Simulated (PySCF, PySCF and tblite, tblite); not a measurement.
# C4H20O5Si5: conformers and averaged spectra

Which conformers does C4H20O5Si5 (`CO[SiH2]O[Si@H](C)O[Si@H](O[SiH3])O[SiH](C)C`) populate, and what do their averaged NMR parameters look like?

Programs: PySCF 2.14.0 with density-fitted response routines of our own, and tblite 0.8.0. All values are computed, except where a source is named. Atoms count from 0 throughout.

### Step 1. The molecule as given

34 atoms, charge 0, multiplicity 1; geometry from: MMFF94s geometry.

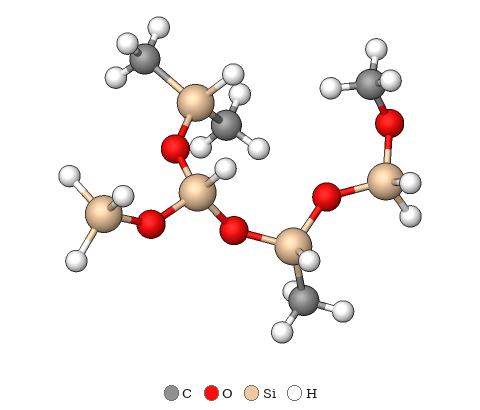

The starting geometry (carbon grey, oxygen red, silicon light orange, hydrogen white).

### Step 2. GFN2-xTB relaxation, conformer 1

The job: settings as JSON, then the geometry in Å.

```
{"job": {"xc": "GFN2-xTB", "basis": "xTB", "kind": "relax"}, "charge": 0, "multiplicity": 1}
C      1.640000     3.590000    -0.049500
O      2.622200     2.976600    -0.854400
Si     3.344100     1.577500    -0.273600
O      2.205400     0.390200    -0.160900
Si     2.129300    -1.224100     0.251800
C      3.131000    -2.287100    -0.897200
O      0.547500    -1.692800     0.282900
Si    -0.825600    -1.352500     1.128500
O     -1.453100    -2.750700     1.751600
Si    -2.684300    -3.205100     2.764600
O     -1.942900    -0.636800     0.134300
Si    -2.118200     0.729600    -0.785300
C     -1.092600     0.687300    -2.325600
C     -3.895800     1.036200    -1.220000
H      2.034700     3.924200     0.918800
H      1.275500     4.484100    -0.566500
H      0.773100     2.934300     0.108600
H      4.402800     1.147900    -1.207500
H      3.920100     1.847800     1.063400
H      2.686800    -1.369000     1.617500
H      4.187600    -1.990100    -0.873800
H      2.779100    -2.200200    -1.924600
H      3.080100    -3.331400    -0.589800
H     -0.521800    -0.445500     2.240100
H     -2.496900    -2.558400     4.089200
H     -4.000700    -2.800800     2.202400
H     -2.655900    -4.673100     2.933600
H     -1.657300     1.884300     0.035800
H     -1.368500    -0.160800    -2.969000
H     -0.021100     0.592800    -2.094800
H     -1.214700     1.602500    -2.920200
H     -4.513000     1.119100    -0.310600
H     -4.014000     1.966500    -1.785300
H     -4.296500     0.217300    -1.816400
```

Command:

```sh
OMP_NUM_THREADS=1 python ens_run.py task.json out
```

This one command runs the whole study; its stages follow in the order run.

Log:

```text
step      E/eV     max force
  0   -1311.89391    1.616
  1   -1312.06254    0.898
  2   -1312.14085    0.472
  3   -1312.18783    0.432
  4   -1312.22187    0.376
  5   -1312.24682    0.361
  6   -1312.27993    0.430
  7   -1312.31409    0.405
  8   -1312.34193    0.353
  9   -1312.35827    0.198
 10   -1312.36926    0.184
 11   -1312.37938    0.208
 12   -1312.39102    0.221
 13   -1312.40303    0.226
 14   -1312.41354    0.196
 15   -1312.42139    0.209
 16   -1312.42737    0.192
 17   -1312.43309    0.152
 18   -1312.43918    0.185
 19   -1312.44517    0.179
 20   -1312.45025    0.116
 21   -1312.45411    0.124
 22   -1312.45733    0.121
 23   -1312.46067    0.167
 24   -1312.46396    0.151
 25   -1312.46695    0.110
 26   -1312.46987    0.101
 27   -1312.47303    0.116
 28   -1312.47649    0.134
 29   -1312.47988    0.141
 30   -1312.48282    0.116
 31   -1312.48536    0.095
 32   -1312.48762    0.101
 33   -1312.48965    0.091
 34   -1312.49158    0.077
 35   -1312.49363    0.103
 36   -1312.49586    0.112
 37   -1312.49793    0.097
 38   -1312.49961    0.083
 39   -1312.50110    0.101
 40   -1312.50270    0.095
 41   -1312.50451    0.088
 42   -1312.50646    0.098
 43   -1312.50856    0.113
 44   -1312.51084    0.103
 45   -1312.51314    0.088
 46   -1312.51507    0.080
 47   -1312.51652    0.071
 48   -1312.51794    0.095
 49   -1312.51978    0.102
 50   -1312.52208    0.107
 51   -1312.52454    0.087
 52   -1312.52686    0.094
 53   -1312.52901    0.100
 54   -1312.53125    0.094
 55   -1312.53380    0.103
 56   -1312.53674    0.131
 57   -1312.54027    0.153
 58   -1312.54460    0.167
 59   -1312.54917    0.170
 60   -1312.55258    0.126
 61   -1312.55194    0.211
 62   -1312.55695    0.081
 63   -1312.55862    0.069
 64   -1312.56235    0.078
 65   -1312.56347    0.065
 66   -1312.56516    0.077
 67   -1312.56685    0.088
 68   -1312.56952    0.121
 69   -1312.57305    0.161
 70   -1312.57709    0.138
 71   -1312.58048    0.105
 72   -1312.58319    0.087
 73   -1312.58562    0.096
 74   -1312.58808    0.106
 75   -1312.59062    0.098
 76   -1312.59085    0.164
 77   -1312.59529    0.113
 78   -1312.59742    0.088
 79   -1312.60215    0.070
 80   -1312.60370    0.101
 81   -1312.60633    0.102
 82   -1312.60888    0.089
 83   -1312.61204    0.105
 84   -1312.61546    0.111
 85   -1312.61875    0.131
 86   -1312.62209    0.125
 87   -1312.62546    0.124
 88   -1312.62954    0.105
 89   -1312.63303    0.112
 90   -1312.63601    0.114
 91   -1312.63896    0.107
 92   -1312.64151    0.084
 93   -1312.64376    0.108
 94   -1312.64571    0.102
 95   -1312.64811    0.108
 96   -1312.65072    0.117
 97   -1312.65348    0.117
 98   -1312.65649    0.094
 99   -1312.66005    0.094
100   -1312.66413    0.119
101   -1312.66790    0.125
102   -1312.67036    0.160
103   -1312.67370    0.103
104   -1312.67677    0.083
105   -1312.67996    0.095
106   -1312.68357    0.103
107   -1312.68681    0.109
108   -1312.68967    0.115
109   -1312.69251    0.108
110   -1312.69565    0.091
111   -1312.69864    0.109
112   -1312.70016    0.138
113   -1312.70306    0.099
114   -1312.70523    0.082
115   -1312.70821    0.113
116   -1312.71077    0.118
117   -1312.71301    0.087
118   -1312.71438    0.060
119   -1312.71549    0.056
120   -1312.71666    0.065
121   -1312.71792    0.063
122   -1312.71913    0.064
123   -1312.72018    0.063
124   -1312.72101    0.061
125   -1312.72172    0.068
126   -1312.72249    0.052
127   -1312.72345    0.053
128   -1312.72456    0.056
129   -1312.72569    0.072
130   -1312.72667    0.061
131   -1312.72760    0.064
132   -1312.72866    0.067
133   -1312.72998    0.099
134   -1312.73141    0.089
135   -1312.73259    0.055
136   -1312.73356    0.053
137   -1312.73457    0.073
138   -1312.73580    0.097
139   -1312.73719    0.067
140   -1312.73846    0.083
141   -1312.73951    0.073
142   -1312.74052    0.076
143   -1312.74170    0.068
144   -1312.74292    0.064
145   -1312.74388    0.061
146   -1312.74480    0.061
147   -1312.74581    0.062
148   -1312.74683    0.054
149   -1312.74765    0.054
150   -1312.74830    0.059
151   -1312.74830    0.059
152   -1312.74862    0.039
153   -1312.74942    0.055
154   -1312.74975    0.058
155   -1312.75028    0.057
156   -1312.75061    0.046
157   -1312.75106    0.044
158   -1312.75149    0.050
159   -1312.75187    0.040
160   -1312.75215    0.038
161   -1312.75241    0.038
162   -1312.75274    0.051
163   -1312.75317    0.051
164   -1312.75362    0.039
165   -1312.75402    0.037
166   -1312.75439    0.052
167   -1312.75479    0.054
168   -1312.75521    0.040
169   -1312.75559    0.035
170   -1312.75591    0.036
171   -1312.75623    0.041
172   -1312.75660    0.044
173   -1312.75703    0.043
174   -1312.75740    0.039
175   -1312.75769    0.036
176   -1312.75794    0.039
177   -1312.75823    0.037
178   -1312.75860    0.043
179   -1312.75901    0.039
180   -1312.75942    0.043
181   -1312.75978    0.042
182   -1312.76012    0.033
183   -1312.76047    0.041
184   -1312.76086    0.039
185   -1312.76131    0.048
186   -1312.76182    0.051
187   -1312.76234    0.045
188   -1312.76278    0.038
189   -1312.76316    0.039
190   -1312.76352    0.040
191   -1312.76390    0.036
192   -1312.76427    0.037
193   -1312.76458    0.041
194   -1312.76485    0.040
195   -1312.76510    0.032
196   -1312.76536    0.033
197   -1312.76560    0.033
198   -1312.76581    0.031
199   -1312.76599    0.031
200   -1312.76617    0.029
201   -1312.76638    0.029
202   -1312.76664    0.034
203   -1312.76694    0.032
204   -1312.76720    0.028
205   -1312.76752    0.033
206   -1312.76791    0.043
207   -1312.76839    0.044
208   -1312.76889    0.043
209   -1312.76937    0.040
210   -1312.76984    0.045
211   -1312.77031    0.050
212   -1312.77079    0.043
213   -1312.77123    0.040
214   -1312.77159    0.035
215   -1312.77189    0.033
216   -1312.77220    0.035
217   -1312.77250    0.038
218   -1312.77282    0.035
219   -1312.77320    0.035
220   -1312.77373    0.039
221   -1312.77409    0.033
222   -1312.77441    0.032
223   -1312.77467    0.032
224   -1312.77499    0.046
225   -1312.77539    0.047
226   -1312.77581    0.046
227   -1312.77616    0.042
228   -1312.77645    0.030
229   -1312.77673    0.031
230   -1312.77702    0.031
231   -1312.77729    0.032
232   -1312.77756    0.033
233   -1312.77784    0.043
234   -1312.77817    0.037
235   -1312.77862    0.038
236   -1312.77894    0.030
237   -1312.77925    0.035
238   -1312.77958    0.037
239   -1312.77989    0.033
240   -1312.78018    0.030
241   -1312.78046    0.033
242   -1312.78080    0.039
243   -1312.78115    0.036
244   -1312.78144    0.030
245   -1312.78164    0.028
246   -1312.78184    0.033
247   -1312.78212    0.032
248   -1312.78244    0.037
249   -1312.78274    0.038
250   -1312.78295    0.031
251   -1312.78312    0.046
252   -1312.78337    0.044
253   -1312.78378    0.030
254   -1312.78406    0.037
255   -1312.78434    0.033
256   -1312.78462    0.044
257   -1312.78500    0.052
258   -1312.78541    0.039
259   -1312.78578    0.050
260   -1312.78614    0.046
261   -1312.78661    0.067
262   -1312.78718    0.077
263   -1312.78772    0.055
264   -1312.78809    0.051
265   -1312.78836    0.035
266   -1312.78861    0.046
267   -1312.78881    0.036
268   -1312.78896    0.034
269   -1312.78910    0.032
270   -1312.78927    0.032
271   -1312.78944    0.043
272   -1312.78963    0.036
273   -1312.78977    0.023
274   -1312.78987    0.020
275   -1312.78997    0.021
276   -1312.79010    0.026
277   -1312.79023    0.022
278   -1312.79034    0.022
279   -1312.79044    0.019
280   -1312.79054    0.017
281   -1312.79063    0.020
282   -1312.79074    0.020
283   -1312.79086    0.021
284   -1312.79099    0.024
285   -1312.79112    0.022
286   -1312.79123    0.020
287   -1312.79134    0.024
288   -1312.79148    0.028
289   -1312.79166    0.026
290   -1312.79188    0.028
291   -1312.79208    0.022
292   -1312.79225    0.025
293   -1312.79242    0.033
294   -1312.79261    0.030
295   -1312.79283    0.025
296   -1312.79309    0.034
297   -1312.79337    0.050
298   -1312.79368    0.052
299   -1312.79399    0.034
300   -1312.79428    0.026
301   -1312.79453    0.032
302   -1312.79477    0.046
303   -1312.79503    0.049
304   -1312.79536    0.034
305   -1312.79583    0.033
306   -1312.79635    0.042
307   -1312.79679    0.054
308   -1312.79735    0.048
309   -1312.79796    0.050
310   -1312.79864    0.062
311   -1312.79929    0.064
312   -1312.79993    0.062
313   -1312.80063    0.053
314   -1312.80161    0.054
315   -1312.80233    0.063
316   -1312.80340    0.056
317   -1312.80436    0.045
318   -1312.80503    0.044
319   -1312.80539    0.051
320   -1312.80572    0.044
321   -1312.80611    0.033
322   -1312.80654    0.043
323   -1312.80689    0.044
324   -1312.80721    0.038
325   -1312.80748    0.031
326   -1312.80777    0.032
327   -1312.80810    0.037
328   -1312.80843    0.041
329   -1312.80871    0.034
330   -1312.80896    0.026
331   -1312.80924    0.033
332   -1312.80958    0.044
333   -1312.81001    0.043
334   -1312.81047    0.040
335   -1312.81091    0.051
336   -1312.81137    0.066
337   -1312.81194    0.068
338   -1312.81263    0.050
339   -1312.81334    0.048
340   -1312.81385    0.046
341   -1312.81432    0.065
342   -1312.81476    0.059
343   -1312.81524    0.045
344   -1312.81564    0.041
345   -1312.81599    0.031
346   -1312.81632    0.034
347   -1312.81670    0.043
348   -1312.81710    0.053
349   -1312.81747    0.053
350   -1312.81779    0.042
351   -1312.81810    0.032
352   -1312.81845    0.034
353   -1312.81884    0.039
354   -1312.81924    0.039
355   -1312.81963    0.040
356   -1312.82003    0.046
357   -1312.82046    0.047
358   -1312.82086    0.046
359   -1312.82123    0.038
360   -1312.82156    0.038
361   -1312.82193    0.041
362   -1312.82237    0.040
363   -1312.82289    0.047
364   -1312.82338    0.041
365   -1312.82377    0.036
366   -1312.82408    0.035
367   -1312.82440    0.037
368   -1312.82475    0.040
369   -1312.82513    0.038
370   -1312.82553    0.049
371   -1312.82598    0.048
372   -1312.82654    0.047
373   -1312.82723    0.053
374   -1312.82783    0.075
375   -1312.82851    0.081
376   -1312.82910    0.052
377   -1312.82967    0.038
378   -1312.83002    0.042
379   -1312.83083    0.076
380   -1312.83163    0.080
381   -1312.83248    0.065
382   -1312.83308    0.057
383   -1312.83371    0.063
384   -1312.83444    0.073
385   -1312.83574    0.067
386   -1312.83639    0.053
387   -1312.83700    0.064
388   -1312.83750    0.052
389   -1312.83819    0.049
390   -1312.83882    0.047
391   -1312.83931    0.056
392   -1312.83973    0.039
393   -1312.84025    0.039
394   -1312.84077    0.034
395   -1312.84123    0.043
396   -1312.84162    0.040
397   -1312.84202    0.034
398   -1312.84243    0.042
399   -1312.84286    0.051
400   -1312.84327    0.043
401   -1312.84365    0.038
402   -1312.84399    0.037
403   -1312.84435    0.040
404   -1312.84474    0.048
405   -1312.84520    0.046
406   -1312.84570    0.041
407   -1312.84621    0.042
408   -1312.84665    0.044
409   -1312.84706    0.040
410   -1312.84743    0.037
411   -1312.84781    0.041
412   -1312.84815    0.057
413   -1312.84850    0.055
414   -1312.84886    0.036
415   -1312.84920    0.035
416   -1312.84947    0.033
417   -1312.84973    0.043
418   -1312.85001    0.038
419   -1312.85031    0.039
420   -1312.85058    0.034
421   -1312.85080    0.031
422   -1312.85101    0.028
423   -1312.85125    0.036
424   -1312.85154    0.049
425   -1312.85192    0.051
426   -1312.85239    0.044
427   -1312.85289    0.042
428   -1312.85336    0.047
429   -1312.85379    0.049
430   -1312.85423    0.043
431   -1312.85470    0.062
432   -1312.85519    0.059
433   -1312.85563    0.046
434   -1312.85605    0.040
435   -1312.85643    0.039
436   -1312.85678    0.042
437   -1312.85714    0.046
438   -1312.85747    0.035
439   -1312.85774    0.034
440   -1312.85800    0.033
441   -1312.85826    0.036
442   -1312.85849    0.030
443   -1312.85865    0.019
444   -1312.85876    0.018
445   -1312.85887    0.025
446   -1312.85902    0.035
447   -1312.85927    0.036
448   -1312.85953    0.030
449   -1312.85971    0.028
450   -1312.85984    0.027
451   -1312.85995    0.022
452   -1312.86007    0.019
453   -1312.86017    0.019
454   -1312.86026    0.016
455   -1312.86033    0.015
456   -1312.86042    0.018
457   -1312.86056    0.025
458   -1312.86072    0.028
459   -1312.86088    0.026
460   -1312.86102    0.023
461   -1312.86115    0.026
462   -1312.86130    0.034
463   -1312.86147    0.031
464   -1312.86165    0.032
465   -1312.86182    0.025
466   -1312.86197    0.026
467   -1312.86209    0.023
468   -1312.86220    0.018
469   -1312.86231    0.017
470   -1312.86242    0.015
471   -1312.86249    0.013
472   -1312.86254    0.013
473   -1312.86260    0.013
474   -1312.86268    0.021
475   -1312.86277    0.020
476   -1312.86283    0.012
477   -1312.86288    0.013
478   -1312.86292    0.011
479   -1312.86297    0.016
480   -1312.86302    0.013
481   -1312.86305    0.009
482   -1312.86308    0.010
483   -1312.86311    0.015
484   -1312.86316    0.019
485   -1312.86321    0.019
486   -1312.86326    0.017
487   -1312.86330    0.012
488   -1312.86334    0.015
489   -1312.86338    0.014
490   -1312.86343    0.016
491   -1312.86346    0.015
492   -1312.86349    0.009
493   -1312.86352    0.009
494   -1312.86355    0.009
495   -1312.86357    0.010
496   -1312.86360    0.012
497   -1312.86363    0.014
498   -1312.86365    0.009
499   -1312.86366    0.007
500   -1312.86368    0.008
501   -1312.86370    0.011
502   -1312.86372    0.012
503   -1312.86374    0.007
504   -1312.86375    0.006
505   -1312.86376    0.008
506   -1312.86378    0.012
507   -1312.86380    0.012
508   -1312.86381    0.008
509   -1312.86383    0.008
510   -1312.86384    0.009
511   -1312.86386    0.012
512   -1312.86387    0.010
513   -1312.86388    0.008
514   -1312.86389    0.007
515   -1312.86390    0.008
516   -1312.86392    0.009
517   -1312.86394    0.011
518   -1312.86396    0.007
519   -1312.86397    0.007
520   -1312.86399    0.008
521   -1312.86400    0.009
522   -1312.86402    0.010
523   -1312.86404    0.009
524   -1312.86406    0.009
525   -1312.86407    0.007
526   -1312.86408    0.008
527   -1312.86410    0.008
528   -1312.86411    0.007
529   -1312.86412    0.007
530   -1312.86413    0.006
531   -1312.86414    0.006
532   -1312.86415    0.007
533   -1312.86416    0.007
534   -1312.86417    0.007
535   -1312.86418    0.007
536   -1312.86419    0.005
537   -1312.86420    0.005
538   -1312.86420    0.005
539   -1312.86421    0.005
540   -1312.86422    0.007
541   -1312.86422    0.006
542   -1312.86423    0.005
543   -1312.86424    0.006
544   -1312.86425    0.005
545   -1312.86426    0.006
546   -1312.86426    0.008
547   -1312.86428    0.009
548   -1312.86429    0.009
549   -1312.86431    0.007
550   -1312.86432    0.007
551   -1312.86433    0.008
552   -1312.86434    0.009
553   -1312.86436    0.009
554   -1312.86437    0.006
555   -1312.86438    0.006
556   -1312.86439    0.006
557   -1312.86440    0.008
558   -1312.86441    0.006
559   -1312.86441    0.005
560   -1312.86442    0.004
561   -1312.86442    0.005
562   -1312.86443    0.006
563   -1312.86443    0.005
564   -1312.86444    0.004
565   -1312.86444    0.006
566   -1312.86445    0.005
567   -1312.86445    0.004
568   -1312.86446    0.004
569   -1312.86446    0.004
```

Wall time 14 s (1 thread of Arm Neoverse V1, shared host).

Gain 0.971 eV; displacement 1.60 Å root mean square.

(Continued in part 2 of 4.)
